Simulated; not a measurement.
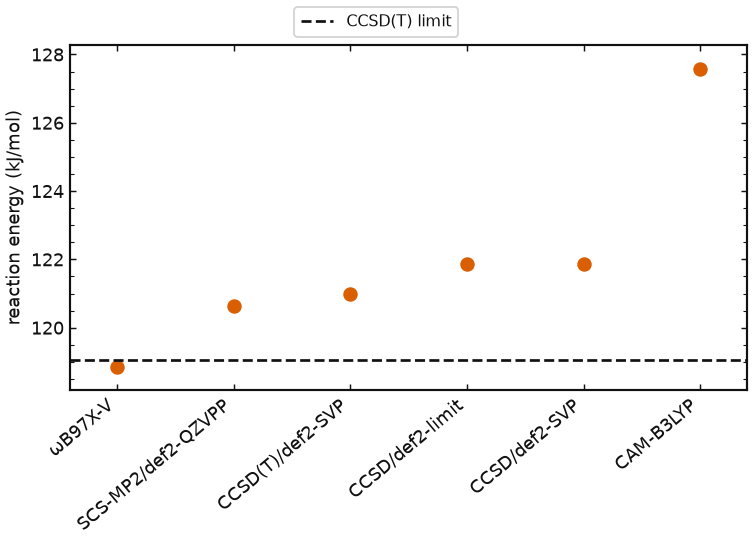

Electronic reaction energy of ZnAlNH₃Cl ([NH2][Zn][AlH][Cl]) + SiH₄O₂ (O[SiH2]O) → ZnNH₃O ([NH2][Zn][OH]) + AlSiH₄OCl (O[SiH2][AlH][Cl]) (SMILES in brackets) at several levels (functionals in def2-TZVPP unless a basis is named), isolated molecules at PBE0-D4 triple-zeta geometries, minima by their frequencies, no zero-point or thermal terms. The line is frozen-core CCSD(T) at the basis limit (MP2 extrapolated from triple and quadruple zeta, plus CCSD(T) less MP2 in a smaller set). Choice of cores on heavy atoms: Zn/Cu 3s3p. No dispersion term is added to CAM-B3LYP. The distance of SCS-MP2/def2-QZVPP, CCSD(T)/def2-SVP and CCSD/def2-SVP to the limit includes basis error.

Question: What do zero-point energy and temperature add?

Answer: Zero-point change −3.6 kJ/mol; at 298.15 K and 1 bar the CCSD(T) limit plus thermal terms gives an enthalpy of reaction of 115.9 and a free energy of 112.7 kJ/mol (harmonic PBE0-D4 modes, ideal gas).

Question: Give the values.

Answer:
| level | kJ/mol | less CCSD(T) limit |
| --- | --- | --- |
| ωB97X-V | 118.9 | −0.2 |
| SCS-MP2/def2-QZVPP | 120.6 | 1.6 |
| CCSD(T)/def2-SVP | 121.0 | 2.0 |
| CCSD/def2-limit | 121.9 | 2.8 |
| CCSD/def2-SVP | 121.9 | 2.8 |
| CAM-B3LYP | 127.6 | 8.5 |
| CCSD(T) limit | 119.0 | 0.0 |

Known limits of this run: no scalar relativity up to krypton; one conformer of each flexible molecule.
